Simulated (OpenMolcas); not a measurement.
## Excited-state calculation of C₂H₅AlO (part 1 of 3)

System: C₂H₅AlO, multiplicity 3, SMILES [CH3][Al]1[CH2][O]1.
Method: NEVPT2/ANO-L-VDZP (OpenMolcas 26.06).

The geometry is that of the parent species in another charge or spin state. The geometry comes from this level: PBE0-D4/def2-TZVP.

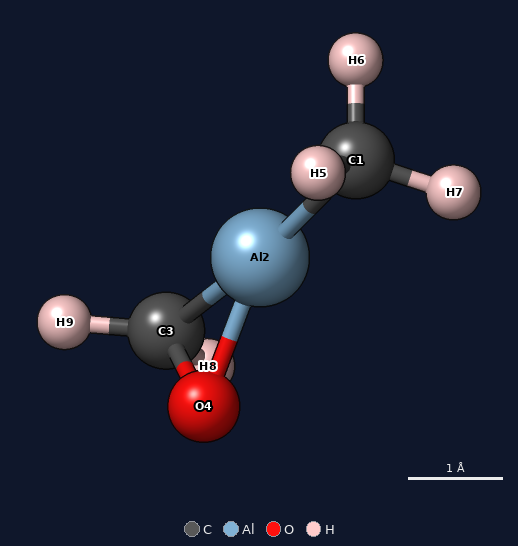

Figure 1. The structure as given in the input (ball-and-stick view, seen at a tilt; atoms are numbered from 1 in the order of the input). Sticks mark near contacts.

**Key numbers**

- outcome: converged
- total energy: −395.844115 hartree
- basis functions: 85
- hardware: 1 thread of Intel Xeon @ 2.50GHz (Skylake/Cascade Lake), 176 GiB of memory available, shared host
- wall time: 14 s
- peak memory: 0.085 GiB

**Input**
```
* C2H5AlO NEVPT2

&gateway
 coord
 9
 angstrom
 C       -0.670900       1.320200      -1.081500
 Al       0.051300      -0.076700       0.044200
 C        0.678700      -1.280200       1.349300
 O        0.789300      -1.609500      -0.097900
 H        0.039700       1.575000      -1.872100
 H       -0.900200       2.226000      -0.517500
 H       -1.591200       0.976800      -1.562100
 H        0.038500      -1.980500       1.887700
 H        1.653200      -1.197400       1.832800
 basis=ANO-L-VDZP
 group=NoSym
 ricd

&seward

&rasscf
 fileorb=$CurrDir/step2.RasOrb
 spin=3
 nactel=4 0 0
 inactive=17
 ras2=4
 ciroot=3 3 1
 orblisting=Nothing
 orbappear=Compact

&caspt2
 sc-nevpt2
 multistate=all
```

Command:
```bash
export MOLCAS_MEM=1860
pymolcas step8.input > step8.log
```

**The program's output**
```
--- Start Module: gateway ---

                                              &GATEWAY

                       available to each process: 1.9 GB of memory, 1 thread

++    Symmetry information:
      ---------------------

                    Character Table for C1

                             E
                    a        1  x, y, xy, Rz, z, xz, Ry, yz, Rx, I
--

++    Basis set information:
      ----------------------

      Basis set label: C.ANO-L...3S2P1D.

      Electronic valence basis set:
      ------------------
      Associated Effective Charge   6.000000 au
      Associated Actual Charge      6.000000 au
      Nuclear Model: Point charge

      Shell  nPrim  nBasis  Cartesian Spherical Contaminant
         s      14       3        X
         p       9       2        X
         d       4       1                 X

      Basis set label: AL.ANO-L...4S3P1D.

      Electronic valence basis set:
      ------------------
      Associated Effective Charge  13.000000 au
      Associated Actual Charge     13.000000 au
      Nuclear Model: Point charge

      Shell  nPrim  nBasis  Cartesian Spherical Contaminant
         s      17       4        X
         p      12       3        X
         d       5       1                 X

      Basis set label: C.ANO-L...3S2P1D.

      Electronic valence basis set:
      ------------------
      Associated Effective Charge   6.000000 au
      Associated Actual Charge      6.000000 au
      Nuclear Model: Point charge

      Shell  nPrim  nBasis  Cartesian Spherical Contaminant
         s      14       3        X
         p       9       2        X
         d       4       1                 X

      Basis set label: O.ANO-L...3S2P1D.

      Electronic valence basis set:
      ------------------
      Associated Effective Charge   8.000000 au
      Associated Actual Charge      8.000000 au
      Nuclear Model: Point charge

      Shell  nPrim  nBasis  Cartesian Spherical Contaminant
         s      14       3        X
         p       9       2        X
         d       4       1                 X

      Basis set label: H.ANO-L...2S1P.

      Electronic valence basis set:
      ------------------
      Associated Effective Charge   1.000000 au
      Associated Actual Charge      1.000000 au
      Nuclear Model: Point charge

      Shell  nPrim  nBasis  Cartesian Spherical Contaminant
         s       8       2        X
         p       4       1        X
--

++    Molecular structure info:
      -------------------------

                    ************************************************
                    **** Cartesian Coordinates / bohr, angstrom ****
                    ************************************************

     Center  Label                x              y              z                     x              y              z
        1      C1              -1.267817       2.494816      -2.043739             -0.670900       1.320200      -1.081500
        2      AL2              0.096943      -0.144942       0.083526              0.051300      -0.076700       0.044200
        3      C3               1.282557      -2.419227       2.549807              0.678700      -1.280200       1.349300
        4      O4               1.491561      -3.041514      -0.185004              0.789300      -1.609500      -0.097900
        5      H5               0.075022       2.976319      -3.537756              0.039700       1.575000      -1.872100
        6      H6              -1.701131       4.206530      -0.977933             -0.900200       2.226000      -0.517500
        7      H7              -3.006932       1.845884      -2.951941             -1.591200       0.976800      -1.562100
        8      H8               0.072754      -3.742603       3.567236              0.038500      -1.980500       1.887700
        9      H9               3.124095      -2.262758       3.463490              1.653200      -1.197400       1.832800

                    ***************************************
                    *    InterNuclear Distances / bohr    *
                    ***************************************

               1 C1            2 AL2           3 C3            4 O4            5 H5            6 H6
    1 C1       0.000000
    2 AL2      3.654607        0.000000
    3 C3       7.193949        3.558174        0.000000
    4 O4       6.459104        3.226019        2.812493        0.000000
    5 H5       2.065708        4.780840        8.223654        7.032911        0.000000
    6 H6       2.062442        4.826498        8.077625        7.959659        3.349752        0.000000
    7 H7       2.066510        4.776138        8.176805        7.195766        3.334592        3.342824
    8 H8       8.496209        5.007992        2.061578        4.072326        9.778795        9.327055
    9 H9       8.500175        5.007290        2.061689        4.072240        9.260789        9.211989

               7 H7            8 H8            9 H9
    7 H7       0.000000
    8 H8       9.122244        0.000000
    9 H9       9.778967        3.392843        0.000000

                    *******************************************
                    *    InterNuclear Distances / angstrom    *
                    *******************************************

               1 C1            2 AL2           3 C3            4 O4            5 H5            6 H6
    1 C1       0.000000
    2 AL2      1.933935        0.000000
    3 C3       3.806874        1.882904        0.000000
    4 O4       3.418010        1.707136        1.488307        0.000000
    5 H5       1.093126        2.529912        4.351770        3.721656        0.000000
    6 H6       1.091397        2.554073        4.274495        4.212070        1.772612        0.000000
    7 H7       1.093550        2.527423        4.326979        3.807835        1.764590        1.768946
    8 H8       4.496000        2.650115        1.090940        2.154982        5.174715        4.935665
    9 H9       4.498099        2.649744        1.090999        2.154937        4.900599        4.874775

               7 H7            8 H8            9 H9
    7 H7       0.000000
    8 H8       4.827283        0.000000
    9 H9       5.174807        1.795415        0.000000

                    **************************************
                    *    Valence Bond Angles / degree    *
                    **************************************
                          Atom centers                 Phi
                      5 H5       1 C1       6 H6       108.47
                      5 H5       1 C1       7 H7       107.60
                      6 H6       1 C1       7 H7       108.11
                      4 O4       3 C3       8 H8       112.42
                      4 O4       3 C3       9 H9       112.42
                      8 H8       3 C3       9 H9       110.74
--

            Nuclear Potential Energy            145.50062977 au

--- Stop Module: gateway /rc=_RC_ALL_IS_WELL_ ---
--- Module gateway spent 1 second ---

--- Start Module: seward ---

                                              &SEWARD

                       available to each process: 1.9 GB of memory, 1 thread

               SEWARD will generate:
                  Multipole Moment integrals up to order  2
                  Kinetic Energy integrals
                  Nuclear Attraction integrals (point charge)
                  One-Electron Hamiltonian integrals
                  Velocity integrals
                  Orbital angular momentum around (  0.3500  -0.6749   0.0684 )
                  Velocity quadrupole around (  0.3500  -0.6749   0.0684 )
                  RI decomposed two-electron repulsion integrals stored Cholesky style
                   - acCD auxiliary basis
                   - CD Threshold:   1.00E-04

                   Integrals are discarded if absolute value <: 1.00E-14
                   Integral cutoff threshold is set to       <: 1.00E-16

            Nuclear Potential Energy            145.50062977 au

      Basis set specifications :
      Symmetry species         a
      Basis functions           85

--- Stop Module: seward /rc=_RC_ALL_IS_WELL_ ---
--- Module seward spent 2 seconds ---

--- Start Module: rasscf ---

                                              &RASSCF

                       available to each process: 1.9 GB of memory, 1 thread

      Header of the ONEINT file:
      --------------------------

      OrdInt status: non-squared

      Cartesian coordinates in angstrom:
      -----------------------------------------------------
      No.  Label        X            Y            Z
      -----------------------------------------------------
       1   C1        -0.67090000   1.32020000  -1.08150000
       2   AL2        0.05130000  -0.07670000   0.04420000
       3   C3         0.67870000  -1.28020000   1.34930000
       4   O4         0.78930000  -1.60950000  -0.09790000
       5   H5         0.03970000   1.57500000  -1.87210000
       6   H6        -0.90020000   2.22600000  -0.51750000
       7   H7        -1.59120000   0.97680000  -1.56210000
       8   H8         0.03850000  -1.98050000   1.88770000
       9   H9         1.65320000  -1.19740000   1.83280000
      -----------------------------------------------------
      Nuclear repulsion energy =  145.50062977

++    Wave function specifications:
      -----------------------------

      Number of closed shell electrons          34
      Number of electrons in active shells       4
      Max number of holes in RAS1 space          0
      Max nr of electrons in RAS3 space          0
      Number of inactive orbitals               17
      Number of active orbitals                  4
      Number of secondary orbitals              64
      Spin quantum number                      1.0
      State symmetry                             1
--

++    Orbital specifications:
      -----------------------

      Symmetry species                           1
                                                 a
      Frozen orbitals                            0
      Inactive orbitals                         17
      Active orbitals                            4
      RAS1 orbitals                              0
      RAS2 orbitals                              4
      RAS3 orbitals                              0
      Secondary orbitals                        64
      Deleted orbitals                           0
      Number of basis functions                 85
--

++    CI expansion specifications:
      ----------------------------

      Number of CSFs                            15
      Number of determinants                    16
      Number of root(s) required                 3
      Root chosen for geometry opt.              3
      CI roots used                              1     2     3
      weights                                0.333 0.333 0.333
      highest root included in the CI            3
      max. size of the explicit Hamiltonian     15
--

++    Optimization specifications:
      ----------------------------

      RASSCF algorithm: LK RI/DF
      Maximum number of macro iterations       200
      Maximum number of SX iterations          100
      Threshold for RASSCF energy            1.000E-08
      Threshold for max MO rotation          1.000E-01
      Threshold for max BLB element          1.000E-04
      Level shift parameter                  5.000E-01
      Make Quasi-Newton update
--

      The MO-coefficients are taken from the file:
      step2.RasOrb
      Title: RASSCF average (pseudo-natural) orbitals

      Total molecular charge    0.00

      ************************************************************************************************************************
      *                                            Wave function control section                                             *
      ************************************************************************************************************************

                                         RASSCF iterations: Energy and convergence statistics
                                         ----------------------------------------------------
```
